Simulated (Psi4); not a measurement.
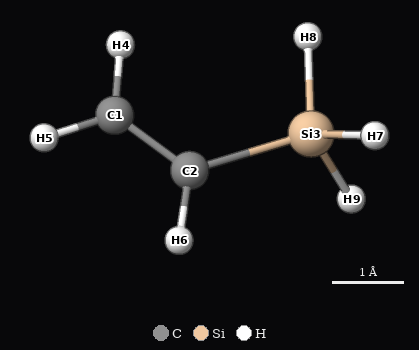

Fig. 1: The input geometry (ball-and-stick view, seen at a tilt; atoms are numbered from 1 in the order of the input). Bond lengths as drawn: C–C 1.33 Å, C–H 1.09 Å, C–Si 1.86 Å and H–Si 1.49 Å.

# Single-point calculation of C$_{2}$H$_{6}$Si

- system: C$_{2}$H$_{6}$Si, SMILES C=C[SiH3]
- method: CAM-B3LYP/6-311+G**, RKS (Psi4 1.11)

The geometry comes from this level: PBE0-D4/def2-TZVP.

### Input (run.py)
```python
import psi4

psi4.set_memory(1600000000)
psi4.set_num_threads(1)
psi4.set_output_file('psi4.out', False)

geom = psi4.geometry("""
C     -0.713700     0.870200    -1.048300
C     -0.071300     0.712500     0.105600
Si     0.560600    -0.932000     0.700100
H     -0.905700     0.033000    -1.713900
H     -1.076700     1.838600    -1.381500
H      0.089400     1.592000     0.727600
H      2.035800    -0.893900     0.893800
H      0.223400    -1.972400    -0.307300
H     -0.053200    -1.294300     2.006700
symmetry c1
""")

options = {'basis': '6-311+G**', 'puream': True, 'scf_type': 'pk', 'dft_radial_points': 75, 'dft_spherical_points': 302}
psi4.set_options(options)

E = psi4.energy("cam-b3lyp", molecule=geom)
print(f'cam-b3lyp energy: {E:.10f} Eh')
for k, v in sorted(psi4.core.scalar_variables().items()):
    print(f'{k:45s} {v:18.10f}')
```

Launch command:
```bash
python run.py
```

### Output
```
Psi4 1.11 release

   => Loading Basis Set <=

    Name: 6-311+G**
    Role: ORBITAL
    Keyword: BASIS

         ---------------------------------------------------------
                                   SCF
                              RKS Reference
                        1 Threads,   1525 MiB Core
         ---------------------------------------------------------

  ==> Geometry <==

    Molecular point group: c1
    Full point group: C1

    Geometry (in Angstrom), charge = 0, multiplicity = 1:

       Center              X                  Y                   Z               Mass
    ------------   -----------------  -----------------  -----------------  -----------------
         C           -0.827089773683     1.004361142218    -1.194815719193    12.000000000000
         C           -0.184689773683     0.846661142218    -0.040915719193    12.000000000000
         SI           0.447210226317    -0.797838857782     0.553584280807    27.976926534650
         H           -1.019089773683     0.167161142218    -1.860415719193     1.007825032230
         H           -1.190089773683     1.972761142218    -1.528015719193     1.007825032230
         H           -0.023989773683     1.726161142218     0.581084280807     1.007825032230
         H            1.922410226317    -0.759738857782     0.747284280807     1.007825032230
         H            0.110010226317    -1.838238857782    -0.453815719193     1.007825032230
         H           -0.166589773683    -1.160138857782     1.860184280807     1.007825032230

  Running in c1 symmetry.

  Rotational constants: A =      1.14623  B =      0.17629  C =      0.16128 [cm^-1]
  Rotational constants: A =  34363.08771  B =   5284.91895  C =   4834.96981 [MHz]
  Nuclear repulsion =   98.321908362882866

  Charge       = 0
  Multiplicity = 1
  Electrons    = 32
  Nalpha       = 16
  Nbeta        = 16

  ==> Algorithm <==

  SCF Algorithm Type is PK.
  DIIS enabled.
  MOM disabled.
  Fractional occupation disabled.
  Guess Type is SAD.
  Energy threshold   = 1.00e-06
  Density threshold  = 1.00e-06
  Integral threshold = 1.00e-12

  ==> Primary Basis <==

  Basis Set: 6-311+G**
    Blend: 6-311+G**
    Number of shells: 58
    Number of basis functions: 110
    Number of Cartesian functions: 113
    Spherical Harmonics?: true
    Max angular momentum: 2

  ==> DFT Potential <==

   => LibXC <=

    Version 7.1.2

   => Composite Functional: CAM-B3LYP <=

    CAM-B3LYP Hyb-GGA Exchange-Correlation Functional

    Deriv               =              1
    GGA                 =           TRUE
    Meta                =          FALSE

    Exchange Hybrid     =           TRUE
    MP2 Hybrid          =          FALSE

   => Exchange Functionals <=

    0.3500         Becke 88 [omega = 0.3300]
    0.4600   Short-range recipe for B88 functional - erf [omega = 0.3300]

   => Exact (HF) Exchange <=

    0.4600            HF,LR [omega = 0.3300]
    0.1900               HF

   => Correlation Functionals <=

    0.1900   Vosko, Wilk & Nusair (VWN5)
    0.8100   Lee, Yang & Parr

   => LibXC Density Thresholds  <==

    XC_HYB_GGA_XC_CAM_B3LYP:  1.00E-14

   => Molecular Quadrature <=

    Radial Scheme          =       TREUTLER
    Pruning Scheme         =           NONE
    Nuclear Scheme         =       TREUTLER

    Blocking Scheme        =         OCTREE
    BS radius alpha        =              1
    Pruning alpha          =              1
    Radial Points          =             75
    Spherical Points       =            302
    Total Points           =         195990
    Total Blocks           =           1523
    Max Points             =            256
    Max Functions          =            109
    Weights Tolerance      =       1.00E-15

  ==> Integral Setup <==

  Using in-core PK algorithm.
   Calculation information:
      Number of atoms:                   9
      Number of AO shells:              58
      Number of primitives:             99
      Number of atomic orbitals:       113
      Number of basis functions:       110

      Integral cutoff                 1.00e-12
      Number of threads:                 1

  Performing in-core PK
  Using 55915695 doubles for integral storage.
  We computed 1338031 shell quartets total.
  Whereas there are 1464616 unique shell quartets.

  Computing range-separated integrals for PK
  We computed 1338031 wK shell quartets total.
  Whereas there are 1464616 wK unique shell quartets.

  ==> DiskJK: Disk-Based J/K Matrices <==

    J tasked:                  Yes
    K tasked:                  Yes
    wK tasked:                 Yes
    Omega:               3.300E-01
    Memory [MiB]:             1117
    Schwarz Cutoff:          1E-12

  Cached 5.3% of DFT collocation blocks in 0.026 [GiB].

  Minimum eigenvalue in the overlap matrix is 8.8799392791E-05.
  Reciprocal condition number of the overlap matrix is 1.0844909077E-05.
    Using symmetric orthogonalization.

  ==> Pre-Iterations <==

  SCF Guess: Superposition of Atomic Densities via on-the-fly atomic UHF (no occupation information).

   -------------------------
    Irrep   Nso     Nmo
   -------------------------
     A        110     110
   -------------------------
    Total     110     110
   -------------------------

  ==> Iterations <==

                        Total Energy        Delta E     RMS |[F,P]|

   @RKS iter SAD:  -368.52410512725942   -3.68524e+02   0.00000e+00
   @RKS iter   1:  -369.03826023529223   -5.14155e-01   6.22526e-03 ADIIS/DIIS
   @RKS iter   2:  -369.07164484734972   -3.33846e-02   5.42318e-03 ADIIS/DIIS
   @RKS iter   3:  -369.26172033518128   -1.90075e-01   5.32329e-04 ADIIS/DIIS
   @RKS iter   4:  -369.26298901353584   -1.26868e-03   2.15249e-04 ADIIS/DIIS
   @RKS iter   5:  -369.26319367519193   -2.04662e-04   9.33298e-05 DIIS
   @RKS iter   6:  -369.26324477650456   -5.11013e-05   8.53766e-06 DIIS
   @RKS iter   7:  -369.26324563749529   -8.60991e-07   1.41825e-06 DIIS
   @RKS iter   8:  -369.26324566514285   -2.76476e-08   3.22509e-07 DIIS
  Energy and wave function converged.

  ==> Post-Iterations <==

   Electrons on quadrature grid:
      Ntotal   =   32.0000039725 ; deviation = 3.973e-06

    Orbital Energies [Eh]
    ---------------------

    Doubly Occupied:

       1A    -66.164823     2A    -10.256206     3A    -10.243534
       4A     -5.342790     5A     -3.701272     6A     -3.701009
       7A     -3.700802     8A     -0.854366     9A     -0.669599
      10A     -0.601366    11A     -0.531911    12A     -0.478013
      13A     -0.417715    14A     -0.407010    15A     -0.384320
      16A     -0.342510

    Virtual:

      17A      0.021880    18A      0.026467    19A      0.042156
      20A      0.048270    21A      0.060491    22A      0.063891
      23A      0.079918    24A      0.089479    25A      0.093021
      26A      0.109251    27A      0.114713    28A      0.137324
      29A      0.142318    30A      0.166647    31A      0.172160
      32A      0.182226    33A      0.193845    34A      0.221927
      35A      0.237041    36A      0.290656    37A      0.307553
      38A      0.307774    39A      0.370926    40A      0.380769
      41A      0.410094    42A      0.428678    43A      0.472053
      44A      0.500364    45A      0.526153    46A      0.567081
      47A      0.583812    48A      0.583884    49A      0.619340
      50A      0.680385    51A      0.710721    52A      0.718328
      53A      0.768103    54A      0.813017    55A      0.835696
      56A      0.864514    57A      0.910663    58A      0.912494
      59A      0.931377    60A      1.005634    61A      1.099246
      62A      1.165451    63A      1.250317    64A      1.275364
      65A      1.327741    66A      1.331234    67A      1.352533
      68A      1.437060    69A      1.518827    70A      1.541897
      71A      1.564236    72A      1.605158    73A      1.666228
      74A      1.677622    75A      1.680952    76A      1.739444
      77A      1.758834    78A      1.784606    79A      1.847618
      80A      1.949593    81A      1.974048    82A      2.115496
      83A      2.147076    84A      2.153569    85A      2.181344
      86A      2.213111    87A      2.233488    88A      2.325268
      89A      2.475462    90A      2.610196    91A      2.667834
      92A      2.676583    93A      2.717488    94A      2.745624
      95A      2.753697    96A      2.784618    97A      2.798406
      98A      2.958399    99A      3.036440   100A      3.314336
     101A      3.563970   102A      3.808374   103A      4.114554
     104A      5.731916   105A     11.490762   106A     11.507175
     107A     11.544296   108A     23.741483   109A     24.317906
     110A    141.129252

    Final Occupation by Irrep:
              A
    DOCC [    16 ]
    NA   [    16 ]
    NB   [    16 ]

  @RKS Final Energy:  -369.26324566514285

   => Energetics <=

    Nuclear Repulsion Energy =             98.3219083628828656
    One-Electron Energy =                -702.2683708977180004
    Two-Electron Energy =                 259.8856039561371176
    DFT Exchange-Correlation Energy =     -25.2023870864447694
    Empirical Dispersion Energy =           0.0000000000000000
    VV10 Nonlocal Energy =                  0.0000000000000000
    Total Energy =                       -369.2632456651428470

Computation Completed

Properties will be evaluated at   0.000000,   0.000000,   0.000000 [a0]

Properties computed using the SCF density matrix

 Multipole Moments:

 ------------------------------------------------------------------------------------
     Multipole            Electronic (a.u.)      Nuclear  (a.u.)        Total (a.u.)
 ------------------------------------------------------------------------------------

 L = 1.  Multiply by 2.5417464519 to convert [e a0] to [Debye]
 Dipole X            :          0.2319649           -0.3346190           -0.1026541
 Dipole Y            :          0.1245001            0.0838217            0.2083218
 Dipole Z            :          0.4827627           -0.6007496           -0.1179869
 Magnitude           :                                                    0.2604933

 ------------------------------------------------------------------------------------

	total time  =         11 seconds =       0.18 minutes
```

### Standard output
```
cam-b3lyp energy: -369.2632456651 Eh
CURRENT ENERGY                                   -369.2632456651
CURRENT REFERENCE ENERGY                         -369.2632456651
DD SOLVATION ENERGY                                 0.0000000000
DFT FUNCTIONAL TOTAL ENERGY                      -369.2632456651
DFT TOTAL ENERGY                                 -369.2632456651
DFT VV10 ENERGY                                     0.0000000000
DFT XC ENERGY                                     -25.2023870864
GRID ELECTRONS ALPHA                               16.0000019863
GRID ELECTRONS BETA                                16.0000019863
GRID ELECTRONS TOTAL                               32.0000039725
NUCLEAR REPULSION ENERGY                           98.3219083629
ONE-ELECTRON ENERGY                              -702.2683708977
PCM POLARIZATION ENERGY                             0.0000000000
PE ENERGY                                           0.0000000000
SCF ITERATION ENERGY                             -369.2632456651
SCF ITERATIONS                                      8.0000000000
SCF TOTAL ENERGY                                 -369.2632456651
TWO-ELECTRON ENERGY                               259.8856039561
XC GRID RADIAL POINTS                              75.0000000000
XC GRID SPHERICAL POINTS                          302.0000000000
XC GRID TOTAL POINTS                           195990.0000000000
```

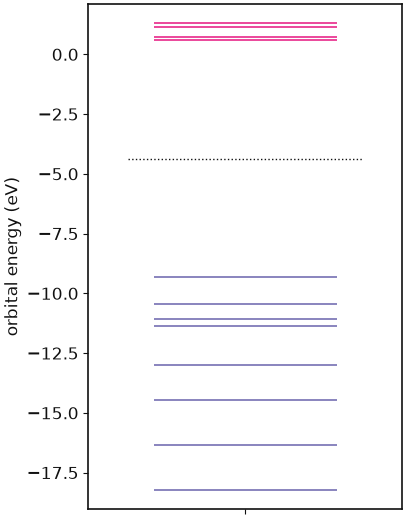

Fig. 2: Orbital energies near the frontier; the dotted line parts filled from empty levels, and levels within 0.02 eV of each other stand side by side. Highest filled −9.32 eV, lowest empty 0.60 eV, 9.92 eV apart.

### Summary

```csv
quantity,value
outcome,converged
total energy,−369.263246 hartree
basis functions,110
HOMO,−9.32 eV
LUMO,0.60 eV
dipole moment,0.66 D
hardware,"1 thread of Intel Xeon (Sapphire Rapids), 16 GiB of memory available, shared host"
wall time,13 s
peak memory,0.66 GiB
```
